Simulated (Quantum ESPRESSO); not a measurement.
# E(θ) between the sublattices of FeI2

Wanted: bilinear and biquadratic couplings of FeI2 from constrained non-collinear runs.

Main program and level: Quantum ESPRESSO 7.5; LDA; plane waves with GBRV 1.5 LDA potentials, no spin-orbit coupling.

The database entry behind the starting cell has ideal inner coordinates that were not refined, so it need not match the best structure at ambient conditions.

### 1. Starting point

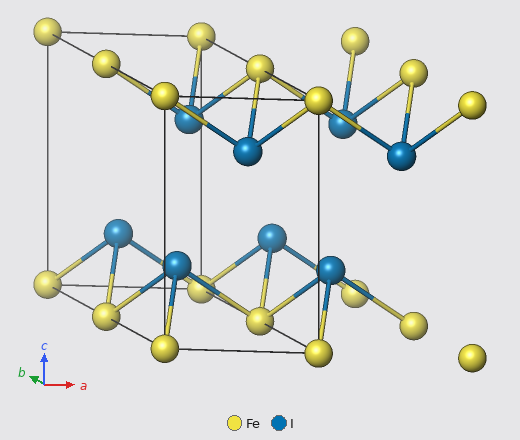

The starting structure, seen slightly off an axis (iron yellow, iodine blue). 2×1×1 cells are drawn. Bonds to atoms that aren't drawn are left out. Some periodic images of atoms are drawn too.

The cell comes from the Crystallography Open Database.

### 2. The collinear order that defines the sublattices

Typed as antiferro q=(0,1/2,0) +-. The wavevector q is in fractions of the reciprocal vectors of the crystal's primitive cell, as the cells of these inputs are built from it; moments change sign between cells as cos(2π q·R).

Contents of pw.in:

```
&CONTROL
  calculation = 'scf'
  prefix = 'pwscf'
  outdir = './tmp'
  pseudo_dir = './pseudo'
  disk_io = 'nowf'
/
&SYSTEM
  ibrav = 0
  nat = 6
  ntyp = 3
  ecutwfc = 34
  ecutrho = 238
  nbnd = 40
  occupations = 'smearing'
  smearing = 'fd'
  degauss = 0.00999582
  nspin = 2
  starting_magnetization(1) = 0.25
  starting_magnetization(2) = -0.25
  starting_magnetization(3) = 0
/
&ELECTRONS
  conv_thr = 6d-08
  electron_maxstep = 150
  mixing_beta = 0.3
/
ATOMIC_SPECIES
Fe1    55.8450 fe_lda_v1.5.uspp.F.UPF
Fe2    55.8450 fe_lda_v1.5.uspp.F.UPF
I     126.9045 i_lda_v1.uspp.F.UPF
CELL_PARAMETERS bohr
   7.6344935435    0.0000000000    0.0000000000
  -7.6344935435   13.2233307074    0.0000000000
   0.0000000000    0.0000000000   12.7556513412
ATOMIC_POSITIONS crystal
Fe1     0.0000000000    0.0000000000    0.0000000000
Fe2     0.0000000000    0.5000000000    0.0000000000
I       0.3333333333    0.3333333334    0.2500000000
I       0.3333333333    0.8333333333    0.2500000000
I       0.6666666667    0.1666666666    0.7500000000
I       0.6666666667    0.6666666666    0.7500000000
K_POINTS automatic
4 2 2 0 0 0
```

Run with:

```sh
$ OMP_NUM_THREADS=1 mpirun -n 4 pw.x -nk 2 -in pw.in > pw.out
```

The log of the run:

```text
Program PWSCF v.7.5 starts

     Message from routine setup:
     using ibrav=0 with symmetry is DISCOURAGED, use correct ibrav instead

     K-points division:     npool     =       2
     R & G space division:  proc/nbgrp/npool/nimage =       2
     Subspace diagonalization in iterative solution of the eigenvalue problem:

     Parallelization info
     --------------------
     sticks:   dense  smooth     PW     G-vecs:    dense   smooth      PW
     Min         956     546    166                39954    17244    3004
     Max         957     547    167                39957    17247    3007
     Sum        1913    1093    333                79911    34491    6011

     Using Slab Decomposition

     bravais-lattice index     =            0
     lattice parameter (alat)  =       7.6345  a.u.
     unit-cell volume          =    1287.7268 (a.u.)^3
     number of atoms/cell      =            6
     number of atomic types    =            3
     number of electrons       =        60.00
     number of Kohn-Sham states=           40
     kinetic-energy cutoff     =      34.0000  Ry
     charge density cutoff     =     238.0000  Ry
     scf convergence threshold =      6.0E-08
     mixing beta               =       0.3000
     number of iterations used =            8  plain     mixing
     Exchange-correlation= SLA  PZ   NOGX NOGC
                           (   1   1   0   0   0   0   0)

     celldm(1)=   7.634494  celldm(2)=   0.000000  celldm(3)=   0.000000
     celldm(4)=   0.000000  celldm(5)=   0.000000  celldm(6)=   0.000000

     crystal axes: (cart. coord. in units of alat)
               a(1) = (   1.000000   0.000000   0.000000 )
               a(2) = (  -1.000000   1.732051   0.000000 )
               a(3) = (   0.000000   0.000000   1.670792 )

     reciprocal axes: (cart. coord. in units 2 pi/alat)
               b(1) = (  1.000000  0.577350 -0.000000 )
               b(2) = (  0.000000  0.577350  0.000000 )
               b(3) = (  0.000000 -0.000000  0.598519 )

     PseudoPot. # 1 for Fe read from file:
     fe_lda_v1.5.uspp.F.UPF
     Pseudo is Ultrasoft + core correction, Zval = 16.0
     Generated by new atomic code, or converted to UPF format
     Using radial grid of  861 points,  6 beta functions with:
                l(1) =   0
                l(2) =   0
                l(3) =   1
                l(4) =   1
                l(5) =   2
                l(6) =   2
     Q(r) pseudized with  8 coefficients,  rinner =    1.000   1.000   1.000
                                                       1.000   1.000

     PseudoPot. # 2 for Fe read from file:
     fe_lda_v1.5.uspp.F.UPF
     Pseudo is Ultrasoft + core correction, Zval = 16.0
     Generated by new atomic code, or converted to UPF format
     Using radial grid of  861 points,  6 beta functions with:
                l(1) =   0
                l(2) =   0
                l(3) =   1
                l(4) =   1
                l(5) =   2
                l(6) =   2
     Q(r) pseudized with  8 coefficients,  rinner =    1.000   1.000   1.000
                                                       1.000   1.000

     PseudoPot. # 3 for I  read from file:
     i_lda_v1.uspp.F.UPF
     Pseudo is Ultrasoft + core correction, Zval =  7.0
     Generated by new atomic code, or converted to UPF format
     Using radial grid of  893 points,  6 beta functions with:
                l(1) =   0
                l(2) =   0
                l(3) =   1
                l(4) =   1
                l(5) =   2
                l(6) =   2
     Q(r) pseudized with  8 coefficients,  rinner =    1.500   1.500   1.500
                                                       1.500   1.500

     atomic species   valence    mass     pseudopotential
     Fe1              16.00    55.84500     Fe( 1.00)
     Fe2              16.00    55.84500     Fe( 1.00)
     I                 7.00   126.90450     I ( 1.00)

     Starting magnetic structure
     atomic species   magnetization
     Fe1             0.250
     Fe2            -0.250
     I               0.000

      4 Sym. Ops., with inversion, found

   Cartesian axes

     site n.     atom                  positions (alat units)
         1        Fe1    tau(   1) = (   0.0000000   0.0000000   0.0000000  )
         2        Fe2    tau(   2) = (  -0.5000000   0.8660254   0.0000000  )
         3        I      tau(   3) = (  -0.0000000   0.5773503   0.4176980  )
         4        I      tau(   4) = (  -0.5000000   1.4433757   0.4176980  )
         5        I      tau(   5) = (   0.5000000   0.2886751   1.2530941  )
         6        I      tau(   6) = (   0.0000000   1.1547005   1.2530941  )

     number of k points=    10  Fermi-Dirac smearing, width (Ry)=  0.0100
                       cart. coord. in units 2pi/alat
        k(    1) = (   0.0000000   0.0000000   0.0000000), wk =   0.0625000
        k(    2) = (   0.0000000   0.0000000  -0.2992593), wk =   0.0625000
        k(    3) = (   0.0000000  -0.2886751   0.0000000), wk =   0.0625000
        k(    4) = (   0.0000000  -0.2886751  -0.2992593), wk =   0.0625000
        k(    5) = (   0.2500000   0.1443376   0.0000000), wk =   0.2500000
        [... 5 further k-points ...]

     Dense  grid:    79911 G-vectors     FFT dimensions: (  40,  75,  64)

     Smooth grid:    34491 G-vectors     FFT dimensions: (  30,  60,  48)

     Check: negative core charge=   -0.000007
     Generating pointlists ...
     new r_m :   0.2939 (alat units)  2.2442 (a.u.) for type    1
     new r_m :   0.2939 (alat units)  2.2442 (a.u.) for type    2
     new r_m :   0.2939 (alat units)  2.2442 (a.u.) for type    3

     Initial potential from superposition of free atoms

     starting charge      57.9996, renormalised to      60.0000
     Starting wfcs are   42 randomized atomic wfcs

     Self-consistent Calculation

     iteration #  1     ecut=    34.00 Ry     beta= 0.30
     Davidson diagonalization with overlap
     ethr =  1.00E-02,  avg # of iterations =  3.3

     total energy              =    -758.97819991 Ry
     estimated scf accuracy    <       1.21599825 Ry

     total magnetization       =    -0.00 Bohr mag/cell
     absolute magnetization    =     5.93 Bohr mag/cell

     iteration #  2     ecut=    34.00 Ry     beta= 0.30
     Davidson diagonalization with overlap
     ethr =  2.03E-03,  avg # of iterations =  3.9

     total energy              =    -759.24243692 Ry
     estimated scf accuracy    <       1.44502897 Ry

     total magnetization       =     0.02 Bohr mag/cell
     absolute magnetization    =     7.96 Bohr mag/cell

     iteration #  3     ecut=    34.00 Ry     beta= 0.30
     Davidson diagonalization with overlap
     ethr =  2.03E-03,  avg # of iterations =  2.2

     total energy              =    -759.32081047 Ry
     estimated scf accuracy    <       0.10351705 Ry

     total magnetization       =    -0.12 Bohr mag/cell
     absolute magnetization    =     7.38 Bohr mag/cell

     [... further iterations left out ...]

     iteration # 10     ecut=    34.00 Ry     beta= 0.30
     Davidson diagonalization with overlap
     ethr =  2.08E-08,  avg # of iterations =  5.4

     total energy              =    -759.35830016 Ry
     estimated scf accuracy    <       0.00004382 Ry

     total magnetization       =    -0.00 Bohr mag/cell
     absolute magnetization    =     7.24 Bohr mag/cell

     iteration # 11     ecut=    34.00 Ry     beta= 0.30
     Davidson diagonalization with overlap
     ethr =  2.08E-08,  avg # of iterations =  3.8

     total energy              =    -759.35830840 Ry
     estimated scf accuracy    <       0.00000395 Ry

     total magnetization       =     0.00 Bohr mag/cell
     absolute magnetization    =     7.23 Bohr mag/cell

     iteration # 12     ecut=    34.00 Ry     beta= 0.30
     Davidson diagonalization with overlap
     ethr =  6.58E-09,  avg # of iterations =  1.0

     total energy              =    -759.35830798 Ry
     estimated scf accuracy    <       0.00000229 Ry

     total magnetization       =    -0.00 Bohr mag/cell
     absolute magnetization    =     7.23 Bohr mag/cell

     iteration # 13     ecut=    34.00 Ry     beta= 0.30
     Davidson diagonalization with overlap
     ethr =  3.82E-09,  avg # of iterations =  2.0

     Magnetic moment per site  (integrated on atomic sphere of radius R)
     atom   1 (R=0.294)  charge= 14.7170  magn=  3.3707
     atom   2 (R=0.294)  charge= 14.7172  magn= -3.3705
     atom   3 (R=0.294)  charge=  4.5174  magn= -0.0394
     atom   4 (R=0.294)  charge=  4.5185  magn=  0.0394
     atom   5 (R=0.294)  charge=  4.5185  magn=  0.0394
     atom   6 (R=0.294)  charge=  4.5174  magn= -0.0394

     End of self-consistent calculation

     [... lines left out ...]
     the Fermi energy is     5.6295 ev

!    total energy              =    -759.35830829 Ry
     estimated scf accuracy    <       0.00000004 Ry
     smearing contrib. (-TS)   =      -0.03428154 Ry
     internal energy E=F+TS    =    -759.32402676 Ry

     The total energy is F=E-TS. E is the sum of the following terms:
     one-electron contribution =    -511.05909061 Ry
     hartree contribution      =     273.67134571 Ry
     xc contribution           =    -247.25612558 Ry
     ewald contribution        =    -274.68015627 Ry

     total magnetization       =     0.00 Bohr mag/cell
     absolute magnetization    =     7.23 Bohr mag/cell

     convergence has been achieved in  13 iterations

=------------------------------------------------------------------------------=
   JOB DONE.
=------------------------------------------------------------------------------=
```

Wall time 31 s (4 MPI ranks of Arm Neoverse V1, shared host); peak memory 0.43 GiB.

Spin moment in the atom's sphere by atom:

```csv
atom,spin moment in the atom's sphere (μB)
Fe1,3.37
Fe2,-3.37
I3,-0.04
I4,0.04
I5,0.04
I6,-0.04
```

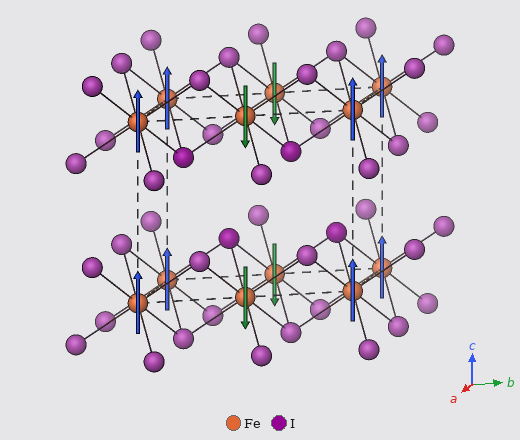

Spin moment in the atom's sphere as arrows, the longest 3.37 μB. Up and down stand for the sign. Arrows give size and sign along the axis of quantisation, drawn up and down the page. The two directions have two colours. Some periodic images of atoms are drawn too.

Numbers from this step:

| Item | Value |
| --- | --- |
| smearing term TS | 0.4664 eV |
| magnetization | 0 μB |
| absolute magnetization | 7.233 μB |
| final state | antiferromagnetic |

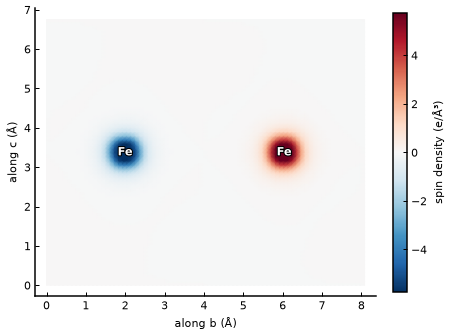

Spin density in the bc plane at fractional x = 0.000, with atoms of Fe within 0.2 Å of it. The map starts off the cell's origin, so that atoms lie inside it.

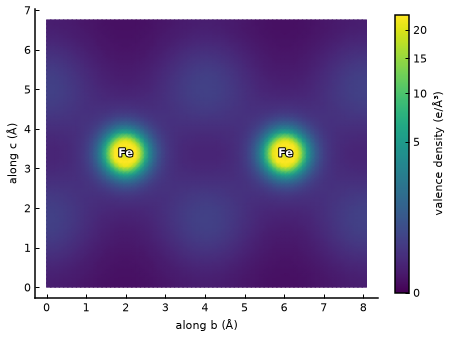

Valence density in the bc plane at fractional x = 0.000, with atoms of Fe within 0.2 Å of it. It is the smooth field of the valence electrons, not physical close to the nuclei. The map starts off the cell's origin, so that atoms lie inside it. The colour scale is stretched toward low values.

### 3. The parallel state in the same cell

This run has no penalty. It is needed because the penalty of the later runs acts on every atom: an induced moment is typed with its parallel value times cos(θ/2) along z and its opposed value times sin(θ/2) along x, rounded to 0.01 μB.

Edit pw.in of step 2 so:

```diff
@@ -10,6 +10,6 @@
   nat = 6
-  ntyp = 3
+  ntyp = 2
   ecutwfc = 34
   ecutrho = 238
-  nbnd = 40
+  nbnd = 44
   occupations = 'smearing'
@@ -19,4 +19,3 @@
   starting_magnetization(1) = 0.25
-  starting_magnetization(2) = -0.25
-  starting_magnetization(3) = 0
+  starting_magnetization(2) = 0
 /
@@ -28,4 +27,3 @@
 ATOMIC_SPECIES
-Fe1    55.8450 fe_lda_v1.5.uspp.F.UPF
-Fe2    55.8450 fe_lda_v1.5.uspp.F.UPF
+Fe     55.8450 fe_lda_v1.5.uspp.F.UPF
 I     126.9045 i_lda_v1.uspp.F.UPF
@@ -36,4 +34,4 @@
 ATOMIC_POSITIONS crystal
-Fe1     0.0000000000    0.0000000000    0.0000000000
-Fe2     0.0000000000    0.5000000000    0.0000000000
+Fe      0.0000000000    0.0000000000    0.0000000000
+Fe      0.0000000000    0.5000000000    0.0000000000
 I       0.3333333333    0.3333333334    0.2500000000
```

The log of the run:

```text
     [... lines left out ...]
Program PWSCF v.7.5 starts
     [... lines left out ...]
     number of atoms/cell      =            6
     [... lines left out ...]
     number of electrons       =        60.00
     number of Kohn-Sham states=           44
     kinetic-energy cutoff     =      34.0000  Ry
     charge density cutoff     =     238.0000  Ry
     scf convergence threshold =      6.0E-08
     [... lines left out ...]
      4 Sym. Ops., with inversion, found
     [... lines left out ...]
     number of k points=    10  Fermi-Dirac smearing, width (Ry)=  0.0100
     [... lines left out ...]
     iteration # 14     ecut=    34.00 Ry     beta= 0.30
     [... lines left out ...]
     Magnetic moment per site  (integrated on atomic sphere of radius R)
     atom   1 (R=0.294)  charge= 14.7078  magn=  3.4240
     atom   2 (R=0.294)  charge= 14.7079  magn=  3.4241
     atom   3 (R=0.294)  charge=  4.5197  magn=  0.1616
     atom   4 (R=0.294)  charge=  4.5208  magn=  0.1616
     atom   5 (R=0.294)  charge=  4.5208  magn=  0.1616
     atom   6 (R=0.294)  charge=  4.5197  magn=  0.1616
     [... lines left out ...]
     the Fermi energy is     5.5410 ev
!    total energy              =    -759.35998544 Ry
     estimated scf accuracy    <          3.5E-09 Ry
     smearing contrib. (-TS)   =      -0.03029814 Ry
     [... lines left out ...]
     total magnetization       =     7.94 Bohr mag/cell
     absolute magnetization    =     7.95 Bohr mag/cell
     convergence has been achieved in  14 iterations
```

Run time: 32 s. Hardware: 4 MPI ranks; peak memory 0.38 GiB; 2.1 min of CPU time.

Spin moment in the atom's sphere by atom:

```csv
atom,spin moment in the atom's sphere (μB)
Fe1,3.42
Fe2,3.42
I3,0.16
I4,0.16
I5,0.16
I6,0.16
```

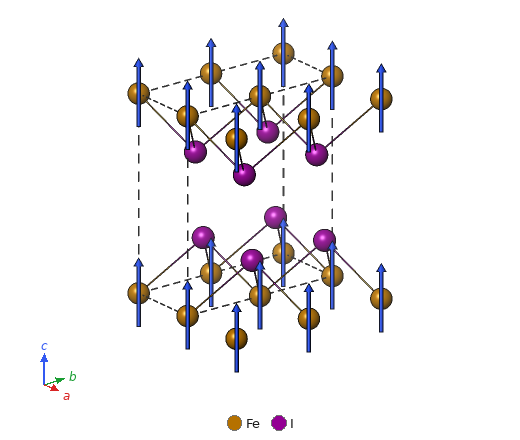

Spin moment in the atom's sphere as arrows, the longest 3.42 μB. Up and down stand for the sign. Arrows give size and sign along the axis of quantisation, drawn up and down the page. Bonds to atoms that aren't drawn are left out. 2×1×1 cells are drawn. Some periodic images of atoms are drawn too.

Numbers from this step:

- smearing term TS: 0.4122 eV
- magnetization: 7.938 μB
- absolute magnetization: 7.953 μB
- final state: ferromagnetic

(Continued in part 2 of 3.)

[Logs and program files are shortened in this print: banners, set-up blocks, solver, clock and traceback lines can be left out without a mark of their own.]

[Logs are printed without paths, hosts, clocks, repeated set-up lines and the standing remarks that a program may print on its own settings, such as how far it seeks lower states.]

[Hosts, paths, dates, database ids (printed as entryN), source tags and the programs' standing remarks are cut or masked in the printed files.]

[Where a cell is said to come from a database of computed structures, the database is the Materials Project.]
